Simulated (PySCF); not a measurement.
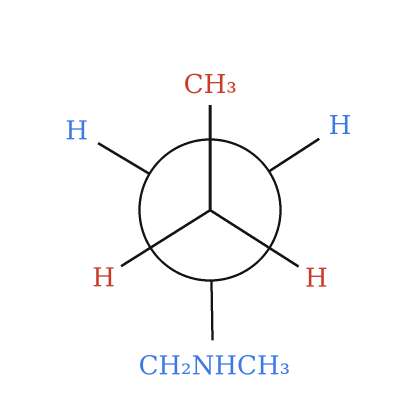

A Newman projection along the C–C bond, carbon in front; angles are drawn as computed, but eclipsed bonds slightly apart. Computed geometry: PBE0-D3(BJ)/def2-SVP optimisation. No frequency run is at hand to confirm it as a minimum.

### Which molecule is it?

C5H13N, CCCCNC

### What is the torsion angle from the front CH3 to the back CH2NHCH3? The sign is positive where the front bond must turn clockwise to cover the back bond.

179°, antiperiplanar (anti). The conformation about this bond is staggered.

The PBE0-D3(BJ)/def2-SVP geometry optimisation behind this (19 atoms in its input) took 55 s of wall time on one thread (processor not recorded).
